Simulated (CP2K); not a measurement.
# CH4GeNP (SMILES N#[C][GeH2][PH2]): a chain of runs

We compute a geometry optimisation (singlet CH4GeNP, MNDO), then energy and forces (doublet CH4GeNP+, MNDO), then a structure relaxation (doublet CH4GeNP+, MNDO), then energy and gradient (singlet CH4GeNP, MNDO) of CH4GeNP and its partners. 

The results are computed with CP2K 2026.2.

### Step 1. The molecule

CH4GeNP has 8 atoms, charge 0, and is taken as a singlet. As SMILES, `N#[C][GeH2][PH2]`. The shape comes from GFN2-xTB, which is rough for such elements, and wasn't checked as a minimum. The run starts from this shape.

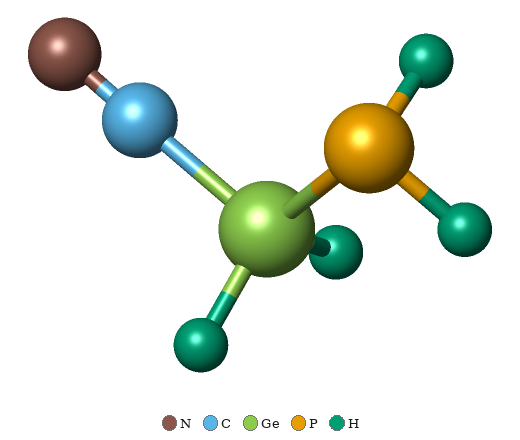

Viewed from a chosen angle; nitrogen brown, carbon blue, germanium green, phosphorus amber, hydrogen teal.

### Step 2. A structure relaxation at MNDO (run 1)

File qs.inp:

```
&GLOBAL
 PROJECT qs
 RUN_TYPE GEO_OPT
 PRINT_LEVEL LOW
&END GLOBAL

&FORCE_EVAL
 METHOD QUICKSTEP
 &DFT
  &QS
   METHOD MNDO
   EPS_DEFAULT 1.0E-10
   &SE
    &COULOMB
     CUTOFF [angstrom] 50
     RC_RANGE [angstrom] 0
    &END COULOMB
    &EXCHANGE
     CUTOFF [angstrom] 50
     RC_RANGE [angstrom] 0
    &END EXCHANGE
   &END SE
  &END QS
  &POISSON
   PERIODIC NONE
   POISSON_SOLVER ANALYTIC
  &END POISSON
  &SCF
   SCF_GUESS ATOMIC
   EPS_SCF 1.0E-07
   MAX_SCF 150
   ADDED_MOS 2
   &DIAGONALIZATION
    ALGORITHM STANDARD
   &END DIAGONALIZATION
   &MIXING
    METHOD DIRECT_P_MIXING
    ALPHA 0.4
   &END MIXING
  &END SCF
  &PRINT
   &MOMENTS
    PERIODIC F
    REFERENCE COM
    MAX_MOMENT 1
   &END MOMENTS
   &MULLIKEN OFF
   &END MULLIKEN
   &HIRSHFELD OFF
   &END HIRSHFELD
  &END PRINT
 &END DFT
 &SUBSYS
  &CELL
   ABC 15.6 15.6 15.9
   PERIODIC NONE
  &END CELL
  &COORD
   SCALED T
   N    0.61593365   0.43874583   0.62400566
   C    0.57958173   0.47216506   0.57075220
   Ge   0.51839519   0.52687404   0.48102075
   P    0.39623494   0.45057404   0.45193648
   H    0.58521635   0.53659712   0.41283396
   H    0.50003750   0.61543429   0.51429497
   H    0.38406635   0.49315865   0.37599434
   H    0.44194199   0.38456571   0.41373522
  &END COORD
 &END SUBSYS
&END FORCE_EVAL

&MOTION
 &GEO_OPT
  OPTIMIZER LBFGS
  MAX_ITER 100
  MAX_FORCE 4.5E-04
  RMS_FORCE 3.0E-04
 &END GEO_OPT
 &PRINT
  &TRAJECTORY
   &EACH
    GEO_OPT 1
   &END EACH
  &END TRAJECTORY
  &FORCES ON
   &EACH
    GEO_OPT 1
   &END EACH
  &END FORCES
  &RESTART OFF
  &END RESTART
  &RESTART_HISTORY OFF
  &END RESTART_HISTORY
 &END PRINT
&END MOTION
```

Launch:

```bash
OMP_NUM_THREADS=1 cp2k.psmp qs.inp > qs.out
```

The program printed:

```text
CP2K| version string:                                       CP2K version 2026.2
 CP2K| Input file name                                                    qs.inp

[... 560 lines left out ...]
 OPT| Total energy [hartree]                                      -23.0411797165
[... 365 lines left out ...]
 OPT| Convergence limit for maximum step size                       0.0030000000
[... 369 lines left out ...]
  *** SCF run converged in    15 steps ***
[... 383 lines left out ...]
  Total energy [eV]:                                         -627.13840221797079
[... 368 lines left out ...]
  Heat of formation [kcal/mol]:                                29.22901970509993
[... 331 lines left out ...]
 SE_DIPOLE| Derivative [a.u.]       0.00000000       0.00000000       0.00000000
[... 29 lines left out ...]
 -------------------------------------------------------------------------------
```

Run time: 1.6 s. Hardware: 1 thread of Arm Neoverse N1, shared host; peak memory 0.14 GiB.

The path in brief:

| step | energy from the first frame kept (eV) | largest force (eV/Å) |
| --- | --- | --- |
| 1 | 0.0000 | 3.3312 |
| 2 | -0.0647 | 1.9195 |
| 3 | -0.1788 | 1.0172 |
| 4 | -0.2061 | 1.0164 |
| 5 | -0.2817 | 0.7619 |
| 6 | -0.3228 | 0.6003 |
| 7 | -0.3446 | 0.5266 |
| 8 | -0.3494 | 0.5194 |
| 9 | -0.3521 | 0.1806 |
| 10 | -0.3528 | 0.1091 |
| 11 | -0.3544 | 0.1071 |
| 12 | -0.3558 | 0.1032 |
| 13 | -0.3581 | 0.1617 |
| 14 | -0.3588 | 0.2505 |
| 15 | -0.3603 | 0.1623 |
| 16 | -0.3615 | 0.2144 |
| 17 | -0.3621 | 0.0702 |
| 18 | -0.3623 | 0.0623 |
| 19 | -0.3628 | 0.0459 |
| 20 | -0.3631 | 0.1097 |
| 21 | -0.3632 | 0.0316 |
| 22 | -0.3632 | 0.0266 |
| 23 | -0.3633 | 0.0399 |
| 24 | -0.3633 | 0.0221 |
| 25 | -0.3633 | 0.0221 |

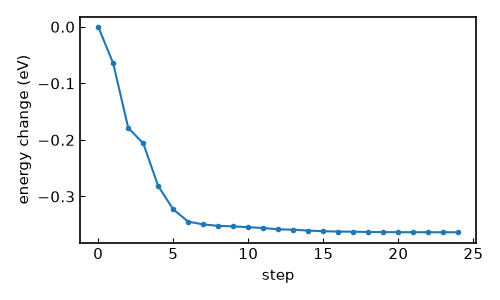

Energy along the run.

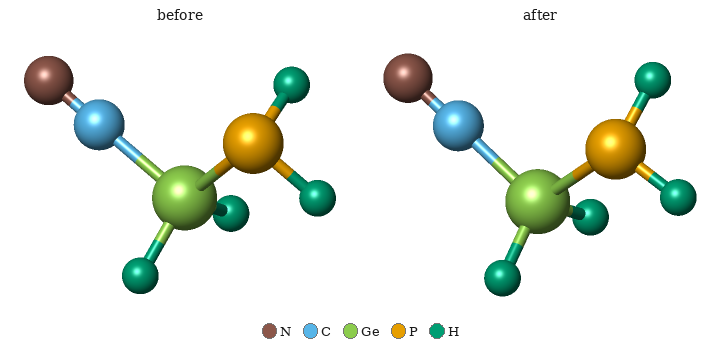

Before and after, at one scale.

After the run. Bond lengths: N1–C2 1.166 Å, C2–Ge3 1.849 Å, Ge3–P4 2.231 Å, Ge3–H5 1.478 Å, Ge3–H6 1.476 Å, P4–H7 1.329 Å, P4–H8 1.329 Å. Angles: N1–C2–Ge3 179.7°, C2–Ge3–P4 108.1°, C2–Ge3–H5 110.1°, C2–Ge3–H6 112.2°, P4–Ge3–H5 107.8°, P4–Ge3–H6 106.9°, Ge3–P4–H7 112.2°, Ge3–P4–H8 113.6°, H5–Ge3–H6 111.4°, H7–P4–H8 102.2°.

### Step 3. The doublet cation: energy and forces at MNDO (run 2)

File gas.inp:

```
&GLOBAL
   PROJECT gas
   RUN_TYPE ENERGY_FORCE
   PRINT_LEVEL MEDIUM
&END GLOBAL

&FORCE_EVAL
   METHOD QS
   &DFT
      CHARGE 1
      MULTIPLICITY 2
      SPIN_POLARIZED T
      &QS
         METHOD MNDO
         EPS_DEFAULT 1.0E-10
         &SE
            &COULOMB
               CUTOFF [angstrom] 50
               RC_RANGE [angstrom] 0
            &END COULOMB
            &EXCHANGE
               CUTOFF [angstrom] 50
               RC_RANGE [angstrom] 0
            &END EXCHANGE
         &END SE
      &END QS
      &POISSON
         PERIODIC NONE
         POISSON_SOLVER ANALYTIC
      &END POISSON
      &SCF
         SCF_GUESS ATOMIC
         EPS_SCF 1.0E-07
         MAX_SCF 40
         &OT
            MINIMIZER DIIS
            PRECONDITIONER FULL_SINGLE_INVERSE
         &END OT
         &OUTER_SCF
            EPS_SCF 1.0E-07
            MAX_SCF 10
         &END OUTER_SCF
      &END SCF
      &PRINT
         &MOMENTS
            PERIODIC F
            REFERENCE COM
            MAX_MOMENT 1
         &END MOMENTS
         &MO_CUBES
            NLUMO 3
            NHOMO -1
            WRITE_CUBE F
         &END MO_CUBES
         &HIRSHFELD OFF
         &END HIRSHFELD
      &END PRINT
   &END DFT
   &SUBSYS
      &CELL
         ABC 15.7 15.7 15.9
         PERIODIC NONE
      &END CELL
      &COORD
         SCALED T
         N    0.61906691   0.43881341   0.62396947
         C    0.58551341   0.47554462   0.56949374
         Ge   0.53253965   0.53430857   0.48338664
         P    0.41942602   0.45905347   0.44215362
         H    0.59058430   0.54223041   0.41064079
         H    0.50077430   0.61831576   0.51092884
         H    0.38093309   0.49369914   0.37603053
         H    0.43874322   0.38168424   0.41407041
      &END COORD
   &END SUBSYS
   &PRINT
      &FORCES ON
      &END FORCES
   &END PRINT
&END FORCE_EVAL
```

Launch:

```bash
OMP_NUM_THREADS=1 cp2k.psmp -i gas.inp -o gas.out
```

The program printed:

```text
CP2K| version string:                                       CP2K version 2026.2
 CP2K| Input file name                                                   gas.inp

[... 221 lines left out ...]
  Heat of formation [kcal/mol]:                               254.10704863728631
[... 33 lines left out ...]
  Heat of formation [kcal/mol]:                               248.22059900531525
[... 30 lines left out ...]
  Total energy [eV]:                                         -617.64312435635304
[... 17 lines left out ...]
 SE_DIPOLE| Dipole type                                             non-periodic
[... 4 lines left out ...]
 *** WARNING in qs_scf_post_se.F:140 :: Printing of MO cube files not ***
[... 44 lines left out ...]
 -------------------------------------------------------------------------------
```

Run time: 2.3 s. Hardware: 1 thread of Arm Neoverse N1, shared host; peak memory 0.14 GiB.

### Step 4. The doublet cation: a structure relaxation at MNDO (run 3)

File job.inp:

```
&GLOBAL
  PROJECT job
  RUN_TYPE GEO_OPT
  PRINT_LEVEL LOW
&END GLOBAL
&MOTION
  &GEO_OPT
    OPTIMIZER LBFGS
    MAX_ITER 100
    MAX_FORCE 4.5E-04
    RMS_FORCE 3.0E-04
  &END GEO_OPT
  ! extra output
  &PRINT
    &TRAJECTORY
      &EACH
        GEO_OPT 1
      &END EACH
    &END TRAJECTORY
    &FORCES ON
      &EACH
        GEO_OPT 1
      &END EACH
    &END FORCES
    &RESTART OFF
    &END RESTART
    &RESTART_HISTORY OFF
    &END RESTART_HISTORY
  &END PRINT
&END MOTION
&FORCE_EVAL
  METHOD QUICKSTEP
  &DFT
    CHARGE 1
    MULTIPLICITY 2
    UNRESTRICTED_KOHN_SHAM T
    ! Quickstep
    &QS
      METHOD MNDO
      EPS_DEFAULT 1.0E-10
      &SE
        &COULOMB
          CUTOFF [angstrom] 50
          RC_RANGE [angstrom] 0
        &END COULOMB
        &EXCHANGE
          CUTOFF [angstrom] 50
          RC_RANGE [angstrom] 0
        &END EXCHANGE
      &END SE
    &END QS
    ! no periodic images
    &POISSON
      PERIODIC NONE
      POISSON_SOLVER ANALYTIC
    &END POISSON
    &SCF
      SCF_GUESS ATOMIC
      EPS_SCF 1.0E-07
      MAX_SCF 40
      &OT
        MINIMIZER DIIS
        PRECONDITIONER FULL_SINGLE_INVERSE
      &END OT
      &OUTER_SCF
        EPS_SCF 1.0E-07
        MAX_SCF 10
      &END OUTER_SCF
    &END SCF
    ! extra output
    &PRINT
      &MOMENTS
        PERIODIC F
        REFERENCE COM
        MAX_MOMENT 1
      &END MOMENTS
      &MULLIKEN OFF
      &END MULLIKEN
      &HIRSHFELD OFF
      &END HIRSHFELD
    &END PRINT
  &END DFT
  ! structure
  &SUBSYS
    &CELL
      ABC 15.7 15.7 15.9
      PERIODIC NONE
    &END CELL
    &COORD
      SCALED T
      N    0.61906691   0.43881341   0.62396947
      C    0.58551341   0.47554462   0.56949374
      Ge   0.53253965   0.53430857   0.48338664
      P    0.41942602   0.45905347   0.44215362
      H    0.59058430   0.54223041   0.41064079
      H    0.50077430   0.61831576   0.51092884
      H    0.38093309   0.49369914   0.37603053
      H    0.43874322   0.38168424   0.41407041
    &END COORD
  &END SUBSYS
&END FORCE_EVAL
```

Launch:

```bash
OMP_NUM_THREADS=1 cp2k.psmp -i job.inp -o job.out
```

The program printed:

```text
CP2K| version string:                                       CP2K version 2026.2
 CP2K| Input file name                                                   job.inp

[... 126 lines left out ...]
  Heat of formation [kcal/mol]:                               254.10704863728631
[... 390 lines left out ...]
 SE_DIPOLE| Dipole type                                             non-periodic
[... 310 lines left out ...]
 OPT| Convergence limit for RMS gradient                            0.0003000000
[... 364 lines left out ...]
  Total energy [eV]:                                         -618.35678770805191
[... 303 lines left out ...]
 OPT| Maximum step size is converged                                          NO
[... 290 lines left out ...]
 OPT| RMS gradient is converged                                              YES
[... 321 lines left out ...]
 SE_DIPOLE| Derivative [a.u.]       0.00000000       0.00000000       0.00000000
[... 29 lines left out ...]
 -------------------------------------------------------------------------------
```

Wall time 34 s (1 thread of Arm Neoverse N1, shared host); peak memory 0.14 GiB.

The path in brief:

| step | energy from the first frame kept (eV) | largest force (eV/Å) |
| --- | --- | --- |
| 1 | 0.0000 | 4.7200 |
| 3 | -0.1253 | 1.1853 |
| 5 | -0.2926 | 0.8789 |
| 7 | -0.3727 | 0.6245 |
| 9 | -0.3871 | 0.3006 |
| 11 | -0.3948 | 0.1564 |
| 13 | -0.4085 | 0.2839 |
| 15 | -0.4099 | 0.1312 |
| 17 | -0.4135 | 0.1431 |
| 19 | -0.4180 | 0.0873 |
| 21 | -0.4190 | 0.3058 |
| 23 | -0.4203 | 0.0879 |
| 25 | -0.4218 | 0.1031 |
| 27 | -0.4227 | 0.3281 |
| 29 | -0.4238 | 0.0643 |
| 31 | -0.4246 | 0.0596 |
| 33 | -0.4252 | 0.0650 |
| 35 | -0.4255 | 0.0946 |
| 37 | -0.4258 | 0.0202 |
| 39 | -0.4259 | 0.0234 |
| 41 | -0.4259 | 0.0254 |

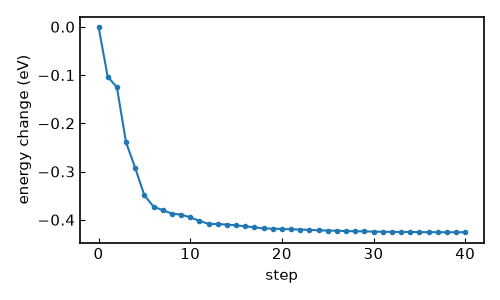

Energy along the run.

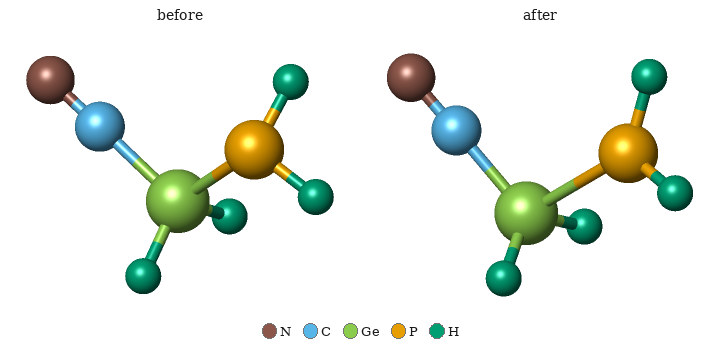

Before and after, at one scale.

After the run. Bond lengths: N1–C2 1.168 Å, C2–Ge3 1.818 Å, Ge3–P4 2.555 Å, Ge3–H5 1.464 Å, Ge3–H6 1.464 Å, P4–H7 1.337 Å, P4–H8 1.337 Å. Angles: N1–C2–Ge3 179.3°, C2–Ge3–P4 101.4°, C2–Ge3–H5 117.6°, C2–Ge3–H6 117.7°, P4–Ge3–H5 94.8°, P4–Ge3–H6 94.1°, Ge3–P4–H7 126.9°, Ge3–P4–H8 129.8°, H5–Ge3–H6 120.7°, H7–P4–H8 103.3°.

### Step 5. Energy and forces at MNDO (run 4)

File job.inp:

```
&GLOBAL
 PROJECT job
 RUN_TYPE ENERGY_FORCE
 PRINT_LEVEL MEDIUM
&END
&FORCE_EVAL
 METHOD QUICKSTEP
 &DFT
  CHARGE 0
  MULTIPLICITY 1
  &QS
   METHOD MNDO
   EPS_DEFAULT 1.0E-10
   &SE
    &COULOMB
     CUTOFF [angstrom] 50
     RC_RANGE [angstrom] 0
    &END
    &EXCHANGE
     CUTOFF [angstrom] 50
     RC_RANGE [angstrom] 0
    &END
   &END
  &END
  &POISSON
   PERIODIC NONE
   POISSON_SOLVER ANALYTIC
  &END
  &SCF
   SCF_GUESS ATOMIC
   EPS_SCF 1.0E-07
   MAX_SCF 150
   ADDED_MOS 2
   &DIAGONALIZATION
    ALGORITHM STANDARD
   &END
   &MIXING
    METHOD DIRECT_P_MIXING
    ALPHA 0.4
   &END
  &END
  # extra output
  &PRINT
   &MOMENTS
    PERIODIC F
    REFERENCE COM
    MAX_MOMENT 1
   &END
   &MO ON
    ENERGIES T
    OCCUPATION_NUMBERS T
    NDIGITS 6
    &EACH
     QS_SCF 0
    &END
    ADD_LAST NUMERIC
   &END
   &HIRSHFELD OFF
   &END
  &END
 &END
 # atoms, cell and kinds
 &SUBSYS
  &CELL
   ABC [angstrom] 15.9 15.8 15.9
   PERIODIC NONE
  &END
  &COORD
   SCALED T
   N    0.62299862   0.43834047   0.62178544
   C    0.59861723   0.48235934   0.56803833
   Ge   0.56173113   0.55184199   0.48469701
   P    0.44444994   0.46267984   0.41978192
   H    0.61180698   0.55602965   0.40754865
   H    0.50558063   0.62139522   0.50801664
   H    0.37700138   0.49100896   0.37821456
   H    0.43532428   0.37860478   0.41717135
  &END
 &END
 &PRINT
  &FORCES ON
  &END
 &END
&END
```

Launch:

```bash
OMP_NUM_THREADS=1 cp2k.psmp job.inp > job.out
```

The program printed:

```text
CP2K| version string:                                       CP2K version 2026.2
 CP2K| Input file name                                                   job.inp

[... 206 lines left out ...]
  *** SCF run converged in    22 steps ***
[... 9 lines left out ...]
  Heat of formation [kcal/mol]:                                49.88894046018413
[... 24 lines left out ...]
 SE_DIPOLE| Moment [a.u.]          -1.29052196      -1.56980572      -0.31633032
[... 1 line left out ...]
 SE_DIPOLE| Derivative [a.u.]       0.00000000       0.00000000       0.00000000
[... 43 lines left out ...]
 -------------------------------------------------------------------------------
```

Wall time 0.46 s (1 thread of Arm Neoverse N1, shared host); peak memory 0.14 GiB.

### Step 6. Summary of results

| quantity | value |
| --- | --- |
| run 1, MNDO: total energy at the end | -23.04696 Eh |
| run 1, MNDO: dipole moment | 3.78 D |
| run 1, MNDO: heat of formation | 29.2 kcal/mol |
| doublet cation, run 2: total energy | -22.69797 Eh |
| doublet cation, run 2: heat of formation | 248.2 kcal/mol |
| doublet cation, run 2: largest force on an atom | 3.808 eV/Å |
| doublet cation, run 3: total energy at the end | -22.72422 Eh |
| doublet cation, run 3: heat of formation | 231.7 kcal/mol |
| run 4, MNDO: total energy | -23.01403 Eh |
| run 4, MNDO: dipole moment | 5.23 D |
| run 4, MNDO: HOMO energy | -8.27 eV |
| run 4, MNDO: LUMO energy | -0.69 eV |
| run 4, MNDO: HOMO–LUMO gap | 7.58 eV |
| run 4, MNDO: heat of formation | 49.9 kcal/mol |
| run 4, MNDO: largest force on an atom | 4.288 eV/Å |
| adiabatic ionisation energy (to the doublet cation, no zero-point term) | 8.782 eV |

The adiabatic ionisation energy (to the doublet cation, no zero-point term) is 8.78 eV (847 kJ/mol). The largest force (run 4, MNDO) is 4.29 eV/Å: the shape isn't a stationary point for this species at this level. The optimisation (run 1, MNDO) took 24 steps. The optimisation (doublet cation, run 3) took 40 steps.
